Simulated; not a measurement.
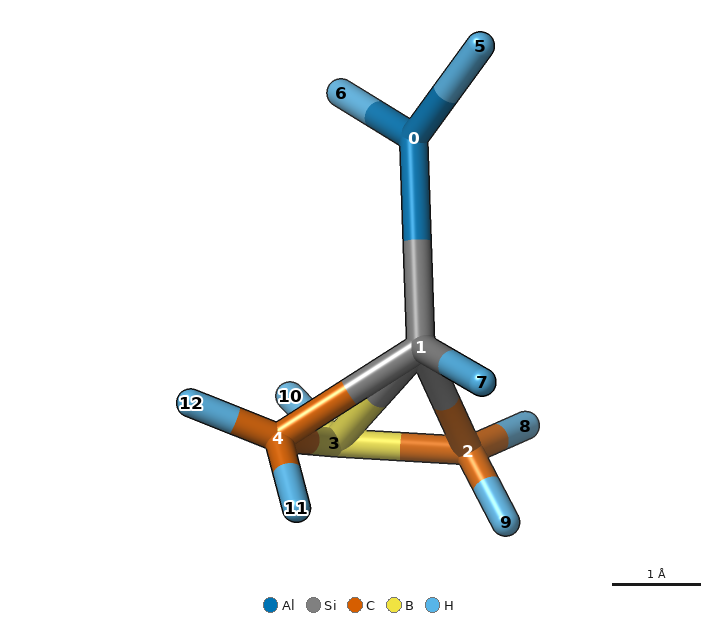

Starting geometry of the run. Atoms are numbered from 0, in the order of the input.

Input file:

```yaml
crystal:
  periodic: [false, false, false]
  atoms:
    - {symbol: Al, position_ang: [-2.487045, -0.000091, 0.250274]}
    - {symbol: Si, position_ang: [-0.112633, -0.360239, 0.697290]}
    - {symbol: C, position_ang: [1.107030, 1.141565, 0.426335]}
    - {symbol: B, position_ang: [1.082797, 0.418394, -0.938386]}
    - {symbol: C, position_ang: [1.002452, -1.108404, -0.717507]}
    - {symbol: H, position_ang: [-3.598818, -0.339836, 1.333670]}
    - {symbol: H, position_ang: [-2.919654, 0.597249, -1.155568]}
    - {symbol: H, position_ang: [0.220279, -1.026684, 1.986586]}
    - {symbol: H, position_ang: [0.822909, 2.185857, 0.509230]}
    - {symbol: H, position_ang: [1.886968, 0.878790, 1.145111]}
    - {symbol: H, position_ang: [0.602074, 0.935370, -1.909259]}
    - {symbol: H, position_ang: [1.774620, -1.589900, -0.112479]}
    - {symbol: H, position_ang: [0.639221, -1.766569, -1.500398]}
basis:
  gaussian: {orbitals: def2-SVP}
hamiltonian: {xc: {name: r2SCAN}}
md: {timestep: 0.5 fs, n_steps: 50, ensemble: nvt_langevin, temperature: 500, initial_velocities: maxwell_boltzmann, friction: 0.01, seed: 552}
```

It was started with:

```sh
dft run in.yaml --threads 4 --pin off --events-out ev --progress --plain --max-ram 10444MiB
```

Output (its end):

```
mean field -17343.60746939 eV, -637.3658185807 hartree, gradient 2.4e-5 eV, S^2 0.000000; 1 other end points of the search recorded, 0 dependent functions left out
the calculation of the forces begins
reference -17343.60748277 eV, -637.3658190723 hartree; 26, 26 occupied and 92, 92 virtual orbitals, 1323 factors
md step    50: t =    25.00 fs  T =   257.4 K  F+E_penalty+E_count = -17343.60746939 eV  E_kin = 0.432506 eV  (30 SCF iters)
Total energy: -17343.60748277 eV, -637.3658190723 hartree
Atom 0 at    -2.561932    -0.001033     0.183145 Å, force     0.392801     0.260668    -0.696373 eV/Å
Atom 1 at    -0.189842    -0.394062     0.730123 Å, force     1.233268    -0.870762     1.062053 eV/Å
Atom 2 at     1.284727     1.092742     0.537094 Å, force     0.078048    -2.744389     0.556426 eV/Å
Atom 3 at     1.003176     0.342568    -0.782952 Å, force     0.269832     2.241551    -1.009598 eV/Å
Atom 4 at     1.023447    -1.122783    -0.816081 Å, force    -0.656428    -3.196900    -0.535238 eV/Å
Atom 5 at    -3.839295    -0.146330     1.083343 Å, force    -0.096503    -0.099673     0.273231 eV/Å
Atom 6 at    -2.737668     0.518322    -1.346158 Å, force     0.006341    -0.156133     0.417072 eV/Å
Atom 7 at     0.387440    -1.286015     1.921298 Å, force    -0.726663     0.865128    -0.977301 eV/Å
Atom 8 at     1.049824     2.091251     0.772838 Å, force    -0.534278     1.682653    -0.017133 eV/Å
Atom 9 at     2.015137     0.693006     1.297653 Å, force    -0.437262     0.158712    -0.687388 eV/Å
Atom 10 at     0.277735     0.793358    -1.650089 Å, force    -0.014756     0.560542     0.185099 eV/Å
Atom 11 at     1.809362    -1.679044    -0.224603 Å, force    -0.837523     0.066440    -0.552831 eV/Å
Atom 12 at     0.498766    -1.726128    -1.706484 Å, force     1.323124     1.232163     1.981980 eV/Å
Dipole moment:    -0.194911    -0.117522     0.276834 e Å
```

The run converged.

Cost: the run behind this (13 atoms in its input) took 40 s of wall time on 4 threads of AMD EPYC 9R45. The host was shared with other jobs. The program was a development build.
